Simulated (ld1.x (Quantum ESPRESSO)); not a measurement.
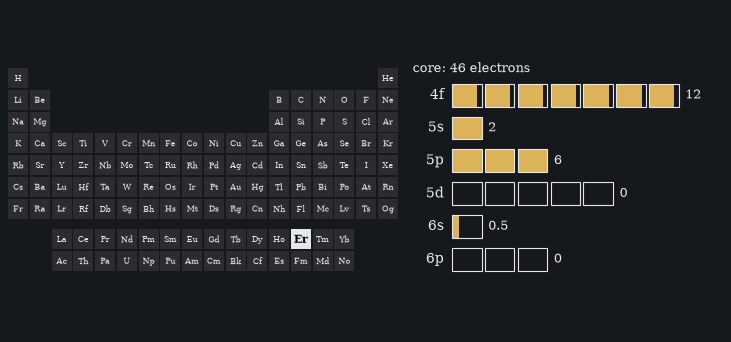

*Left, the place of erbium in the periodic table; right, the valence shells of the reference configuration: a box for each of the 2l + 1 orbitals, shaded by the share of the shell that is filled, with the electron count at the right.*

Er: pseudopotential generation (part 1 of 3)

System: erbium (Er, Z = 68), core [Kr] 4d10, reference valence 4f12 5s2 5p6 5d0 6s0.5 6p0 (an ion of charge +1.5), valence charge 22.
Method: PAW potential, PBEsol, fully relativistic, made with ld1.x (Quantum ESPRESSO) 7.5.

**The input**
```
 &input
   title='Er', zed=68., rel=2, dft='PBESOL', iswitch=3,
   config='[Xe] 4f12 5d0 6s0.5 6p0', rel_dist='average',
   nld=7, rlderiv=3.20, eminld=-7.0, emaxld=5.0, deld=0.02
 /
 &inputp
   pseudotype=3, lpaw=.true., tm=.true., lloc=-2, rcloc=1.15,
   nlcc=.true., new_core_ps=.true., rcore=0.85,
   which_augfun='PSQ', rmatch_augfun_nc=.true.,
   file_pseudopw='Er.UPF', file_wfcaegen='ae.wfc', file_wfcncgen='nc.wfc', file_beta='beta', file_chi='chi', file_wfcusgen='us.wfc'
 /
8
5S  1  0   2.00   0.00  1.85  2.00  0.0
6S  2  0   0.50   0.00  1.85  2.00  0.0
5P  2  1   6.00   0.00  1.95  2.42  0.0
6P  3  1   0.00   0.00  1.95  2.42  0.0
5D  3  2   0.00   0.00  2.40  2.95  0.0
5D  3  2   0.00  -0.10  2.40  2.95  0.0
4F  4  3  12.00   0.00  1.15  1.40  0.0
4F  4  3   0.00  -0.15  1.15  1.40  0.0
 &test
   configts(1)='4f12 5s2 5p6 5d0 6s0.5 6p0'
 /
```

**Input of the test run**
```
 &input
   title='Er', zed=68., rel=2, dft='PBESOL', iswitch=2,
   config='[Xe] 4f12 5d0 6s0.5 6p0', rel_dist='average'
 /
 &test
   file_pseudo='Er.UPF', nconf=8,
   configts(1)='4f12 5s2 5p6 5d0 6s0.5 6p0',
   configts(2)='4f12 5s2 5p6 5d0 6s2 6p0',
   configts(3)='4f12 5s2 5p6 5d0 6s1 6p0',
   configts(4)='4f12 5s2 5p6 5d0 6s0 6p0',
   configts(5)='4f12 5s2 5p6 5d1 6s0 6p0',
   configts(6)='4f12 5s2 5p6 5d1 6s1 6p0',
   configts(7)='4f11 5s2 5p6 5d0 6s2 6p0',
   configts(8)='4f12 5s2 5p6 5d0.5 6s1.5 6p0'
 /
```

Hardware: 1 CPU thread, shared host.

Command:
```bash
ld1.x < Er.in > Er.out
```

**Output**
```
     Program LD1 v.7.5
     --------------------------- All-electron run ----------------------------

     Er
     dirac relativistic calculation

     atomic number is 68.00
     dft =PBESOL   lsd =0 sic =0 latt =0  beta=0.20 tr2=1.0E-14
     Exchange-correlation= PBESOL
                           (   1   4  10   8   0   0   0)
     mesh =1267 r(mesh) = 100.03222 a.u. xmin = -7.00 dx = 0.01250
     1 Ry =  13.60569312 eV, c = 137.03599908

     n l j   nl                  e(Ry)          e(Ha)          e(eV)
     Spin orbit split results
     1 0 0.5 1S 1( 2.00)     -4211.2249     -2105.6125    -57296.6340
     2 0 0.5 2S 1( 2.00)      -707.7121      -353.8560     -9628.9134
     2 1 0.5 2P 1( 2.00)      -674.1324      -337.0662     -9172.0391
     2 1 1.5 2P 1( 4.00)      -606.7795      -303.3897     -8255.6550
     3 0 0.5 3S 1( 2.00)      -159.1315       -79.5658     -2165.0950
     3 1 0.5 3P 1( 2.00)      -144.4012       -72.2006     -1964.6778
     3 1 1.5 3P 1( 4.00)      -130.2568       -65.1284     -1772.2344
     4 0 0.5 4S 1( 2.00)       -31.9740       -15.9870      -435.0281
     4 1 0.5 4P 1( 2.00)       -26.0909       -13.0455      -354.9852
     4 1 1.5 4P 1( 4.00)       -22.9033       -11.4516      -311.6146
     3 2 1.5 3D 1( 4.00)      -105.0619       -52.5309     -1429.4396
     3 2 2.5 3D 1( 6.00)      -101.9698       -50.9849     -1387.3692
     5 0 0.5 5S 1( 2.00)        -4.5741        -2.2870       -62.2336
     5 1 0.5 5P 1( 2.00)        -2.9879        -1.4939       -40.6523
     5 1 1.5 5P 1( 4.00)        -2.5913        -1.2956       -35.2564
     4 2 1.5 4D 1( 4.00)       -13.2231        -6.6116      -179.9096
     4 2 2.5 4D 1( 6.00)       -12.6440        -6.3220      -172.0307
     4 3 2.5 4F 1( 5.14)        -1.0354        -0.5177       -14.0868
     4 3 3.5 4F 1( 6.86)        -0.9556        -0.4778       -13.0010
     5 2 1.5 5D 1( 0.00)        -0.7445        -0.3722       -10.1291
     5 2 2.5 5D 1( 0.00)        -0.7209        -0.3604        -9.8078
     6 0 0.5 6S 1( 0.50)        -0.8685        -0.4342       -11.8159
     6 1 0.5 6P 1( 0.00)        -0.5994        -0.2997        -8.1555
     6 1 1.5 6P 1( 0.00)        -0.5613        -0.2806        -7.6369
     Averaged results
     1 0     1S 1( 2.00)     -4211.2249     -2105.6125    -57296.6340
     2 0     2S 1( 2.00)      -707.7121      -353.8560     -9628.9134
     2 1     2P 1( 6.00)      -629.2304      -314.6152     -8561.1164
     3 0     3S 1( 2.00)      -159.1315       -79.5658     -2165.0950
     3 1     3P 1( 6.00)      -134.9716       -67.4858     -1836.3822
     4 0     4S 1( 2.00)       -31.9740       -15.9870      -435.0281
     4 1     4P 1( 6.00)       -23.9658       -11.9829      -326.0715
     3 2     3D 1(10.00)      -103.2066       -51.6033     -1404.1973
     5 0     5S 1( 2.00)        -4.5741        -2.2870       -62.2336
     5 1     5P 1( 6.00)        -2.7235        -1.3617       -37.0551
     4 2     4D 1(10.00)       -12.8757        -6.4378      -175.1822
     4 3     4F 1(12.00)        -0.9898        -0.4949       -13.4663
     5 2     5D 1( 0.00)        -0.7303        -0.3652        -9.9363
     6 0     6S 1( 0.50)        -0.8685        -0.4342       -11.8159
     6 1     6P 1( 0.00)        -0.5740        -0.2870        -7.8097

     final scf error:  7.0E-15 reached in  33 iterations

     Etot =  -26190.188255 Ry,  -13095.094127 Ha, -356335.664227 eV

     Ekin =   28911.055443 Ry,   14455.527722 Ha,  393354.948220 eV
     Encl =  -64768.061758 Ry,  -32384.030879 Ha, -881214.372444 eV
     Eh   =   10216.460190 Ry,    5108.230095 Ha,  139002.022145 eV
     Exc  =    -549.642130 Ry,    -274.821065 Ha,   -7478.262148 eV

     normalization and overlap integrals

     s(1S/1S) =  1.000000  <r> =   0.0204  <r2> =    0.0006  r(max) =   0.0128
     s(2S/2S) =  1.000000  <r> =   0.0859  <r2> =    0.0088  r(max) =   0.0738
     s(2P/2P) =  1.000000  <r> =   0.0715  <r2> =    0.0063  r(max) =   0.0553
     s(2P/2P) =  1.000000  <r> =   0.0788  <r2> =    0.0076  r(max) =   0.0611
     s(3S/3S) =  1.000000  <r> =   0.2250  <r2> =    0.0580  r(max) =   0.2081
     s(3P/3P) =  1.000000  <r> =   0.2147  <r2> =    0.0536  r(max) =   0.1955
     s(3P/3P) =  1.000000  <r> =   0.2284  <r2> =    0.0605  r(max) =   0.2081
     s(4S/4S) =  1.000000  <r> =   0.5082  <r2> =    0.2919  r(max) =   0.4750
     s(4P/4P) =  1.000000  <r> =   0.5172  <r2> =    0.3049  r(max) =   0.4750
     s(4P/4P) =  1.000000  <r> =   0.5488  <r2> =    0.3430  r(max) =   0.5056
     s(3D/3D) =  1.000000  <r> =   0.2013  <r2> =    0.0476  r(max) =   0.1641
     s(3D/3D) =  1.000000  <r> =   0.2055  <r2> =    0.0495  r(max) =   0.1683
     s(5S/5S) =  1.000000  <r> =   1.2534  <r2> =    1.7709  r(max) =   1.1113
     s(5P/5P) =  1.000000  <r> =   1.4143  <r2> =    2.2779  r(max) =   1.2129
     s(5P/5P) =  1.000000  <r> =   1.5242  <r2> =    2.6477  r(max) =   1.3073
     s(4D/4D) =  1.000000  <r> =   0.5775  <r2> =    0.3877  r(max) =   0.5056
     s(4D/4D) =  1.000000  <r> =   0.5888  <r2> =    0.4028  r(max) =   0.5184
     s(4F/4F) =  1.000000  <r> =   0.8128  <r2> =    0.9037  r(max) =   0.5056
     s(4F/4F) =  1.000000  <r> =   0.8330  <r2> =    0.9582  r(max) =   0.5120
     s(5D/5D) =  1.000000  <r> =   2.5427  <r2> =    7.7447  r(max) =   1.9022
     s(5D/5D) =  1.000000  <r> =   2.6173  <r2> =    8.2007  r(max) =   1.9503
     s(6S/6S) =  1.000000  <r> =   3.4677  <r2> =   13.5158  r(max) =   3.0587
     s(6P/6P) =  1.000000  <r> =   4.2685  <r2> =   20.5014  r(max) =   3.7359
     s(6P/6P) =  1.000000  <r> =   4.5197  <r2> =   22.9429  r(max) =   3.9769

     ------------------------ End of All-electron run ------------------------

     --------------------- Generating PAW atomic setup --------------------

      Generating local potential from pseudized AE potential:
      Matching radius rcloc =   1.1500
      Enforcing V''(0)=0 (lloc=-2)

      Local pseudo, rcloc= 1.139 Estimated cut-off energy=    24.42 Ry

      Computing core charge for nlcc:

       r > 0.85 : true rho core
      Core charge pseudized with two Bessel functions
      Integrated core pseudo-charge :  22.29

     Fully relativistic calculation: |psi|^2

     Wfc 5S LC norm =  0.99969836 SC norm =  0.00030163 missing  0.00000001
     Speed at rcutus      0.552 a.u.,  v/c =  0.004031,  (v/c)^2 = -0.00001625

     Wfc 6S LC norm =  0.99995869 SC norm =  0.00003918 missing  0.00000213
     Speed at rcutus      0.508 a.u.,  v/c =  0.003708,  (v/c)^2 =  0.00001375

     Wfc 5P LC norm =  0.99976473 SC norm =  0.00023525 missing  0.00000002
     Speed at rcutus      0.334 a.u.,  v/c =  0.002434,  (v/c)^2 = -0.00000592

     Wfc 5P LC norm =  0.99979690 SC norm =  0.00020298 missing  0.00000012
     Speed at rcutus      0.307 a.u.,  v/c =  0.002244,  (v/c)^2 = -0.00000503

     Wfc 6P LC norm =  0.99997252 SC norm =  0.00002719 missing  0.00000029
     Speed at rcutus      0.392 a.u.,  v/c =  0.002857,  (v/c)^2 =  0.00000816

     Wfc 6P LC norm =  0.99997493 SC norm =  0.00002165 missing  0.00000342
     Speed at rcutus      0.307 a.u.,  v/c =  0.002237,  (v/c)^2 =  0.00000500

     Wfc 5D LC norm =  0.99992829 SC norm =  0.00007168 missing  0.00000003
     Speed at rcutus      0.444 a.u.,  v/c =  0.003240,  (v/c)^2 =  0.00001050

     Wfc 5D LC norm =  0.99993264 SC norm =  0.00006444 missing  0.00000292
     Speed at rcutus      0.458 a.u.,  v/c =  0.003344,  (v/c)^2 =  0.00001118

     Wfc 4F LC norm =  0.99936083 SC norm =  0.00063917 missing  0.00000000
     Speed at rcutus      1.043 a.u.,  v/c =  0.007612,  (v/c)^2 =  0.00005794

     Wfc 4F LC norm =  0.99937848 SC norm =  0.00062144 missing  0.00000008
     Speed at rcutus      1.074 a.u.,  v/c =  0.007839,  (v/c)^2 =  0.00006145
      Wfc-us  5S rcutus= 2.025  Estimated cut-off energy=    13.43 Ry
      Wfc-us  6S rcutus= 2.025  Estimated cut-off energy=    27.19 Ry
      Wfc-us  5P rcutus= 2.412  Estimated cut-off energy=    14.85 Ry
      Wfc-us  5P rcutus= 2.412  Estimated cut-off energy=    14.64 Ry
      Wfc-us  6P rcutus= 2.412  Estimated cut-off energy=    27.92 Ry
      Wfc-us  6P rcutus= 2.412  Estimated cut-off energy=    27.26 Ry
      Wfc-us  5D rcutus= 2.946  Estimated cut-off energy=    13.29 Ry
      Wfc-us  5D rcutus= 2.946  Estimated cut-off energy=    13.25 Ry
      Wfc-us  5D rcutus= 2.946  Estimated cut-off energy=    19.17 Ry
      Wfc-us  5D rcutus= 2.946  Estimated cut-off energy=    18.28 Ry
      Wfc-us  4F rcutus= 1.392  Estimated cut-off energy=    82.32 Ry
      Wfc-us  4F rcutus= 1.392  Estimated cut-off energy=    82.20 Ry
      Wfc-us  4F rcutus= 1.392  Estimated cut-off energy=   114.78 Ry
      Wfc-us  4F rcutus= 1.392  Estimated cut-off energy=   107.83 Ry

     Required augmentation: PSQ   radius:    2.950000

     Q pseudized with Bessel functions
     Expected ecutrho=     446.3092 due to l1=  3   l2=  3

     Estimated PAW energy = -880.121123 Ryd

     The PAW screened D coefficients
    11.53111     6.50416     0.00000     0.00000     0.00000     0.00000
     0.00000     0.00000     0.00000     0.00000     0.00000     0.00000
     0.00000     0.00000
     6.50416     3.43205     0.00000     0.00000     0.00000     0.00000
     0.00000     0.00000     0.00000     0.00000     0.00000     0.00000
     0.00000     0.00000
     0.00000     0.00000     0.30711     0.00000     2.09238     0.00000
     0.00000     0.00000     0.00000     0.00000     0.00000     0.00000
     0.00000     0.00000
     0.00000     0.00000     0.00000     1.09937     0.00000     1.74108
     0.00000     0.00000     0.00000     0.00000     0.00000     0.00000
     0.00000     0.00000
     0.00000     0.00000     2.09238     0.00000     1.88941     0.00000
     0.00000     0.00000     0.00000     0.00000     0.00000     0.00000
     0.00000     0.00000
     0.00000     0.00000     0.00000     1.74108     0.00000     1.25354
     0.00000     0.00000     0.00000     0.00000     0.00000     0.00000
     0.00000     0.00000
     0.00000     0.00000     0.00000     0.00000     0.00000     0.00000
    -0.04787     0.00000     0.03825     0.00000     0.00000     0.00000
     0.00000     0.00000
     0.00000     0.00000     0.00000     0.00000     0.00000     0.00000
     0.00000    -0.01608     0.00000     0.04207     0.00000     0.00000
     0.00000     0.00000
     0.00000     0.00000     0.00000     0.00000     0.00000     0.00000
     0.03825     0.00000     0.07381     0.00000     0.00000     0.00000
     0.00000     0.00000
     0.00000     0.00000     0.00000     0.00000     0.00000     0.00000
     0.00000     0.04207     0.00000     0.06973     0.00000     0.00000
     0.00000     0.00000
     0.00000     0.00000     0.00000     0.00000     0.00000     0.00000
     0.00000     0.00000     0.00000     0.00000    -2.44858     0.00000
    -1.27908     0.00000
     0.00000     0.00000     0.00000     0.00000     0.00000     0.00000
     0.00000     0.00000     0.00000     0.00000     0.00000    -2.38222
     0.00000    -1.21714
     0.00000     0.00000     0.00000     0.00000     0.00000     0.00000
     0.00000     0.00000     0.00000     0.00000    -1.27908     0.00000
    -0.72663     0.00000
     0.00000     0.00000     0.00000     0.00000     0.00000     0.00000
     0.00000     0.00000     0.00000     0.00000     0.00000    -1.21714
     0.00000    -0.63726
```

(Continued in part 2.) Outcome of the run: generated.

Timing: the run behind this took 4.7 s (wall time) on one thread (processor not recorded).
